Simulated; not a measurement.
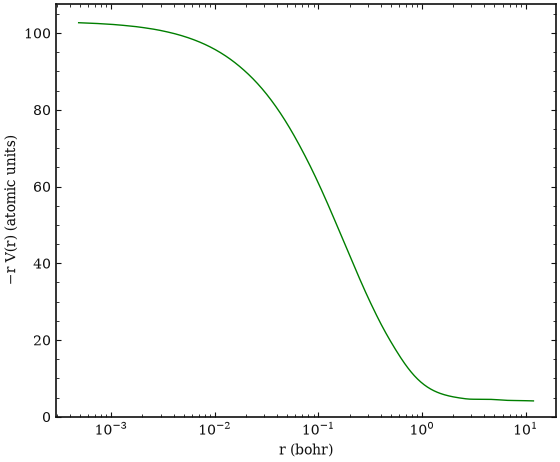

The lawrencium ion Lr⁴⁺ in the configuration [Xe] 4f14 5d10 5f13 6s2 6p5.5 6f0.5 (5f: 7 up, 6 down, 6p: 3 up, 2.5 down, 6f: 0.5 up, 0 down). The calculation used the in-house radial solver at this level: scalar-relativistic Kohn-Sham, BP86, spin-polarised, spherical densities, finite nucleus.

```
Z 103
configuration [Hg] 5f13 6p5.5 6f0.5
relativity scalar-relativistic
functional b88,p86
spin polarised
nucleus finite rms 5.9465 fm
c 137.035999084
```

The run was one of a batch (task.json lists them), launched with:
```bash
python run_ks.py task.json out
```

The plot shows the screened charge −r V(r) of the Kohn-Sham potential of spin up.

Describe it and give its main numbers.

Close to the nucleus it reaches 103, near the nuclear charge 103; inside the finite nucleus, left of the plot, it would fall to zero. It falls through 53.5, midway between the nuclear and the ionic charge, at r = 0.13 bohr, and stands at 4.13 at the end of the plot (r = 12 bohr); the net charge is +4. The exact potential would level off one unit above the net charge.

Timing: the run behind this took 0.46 s on one thread (processor not recorded).
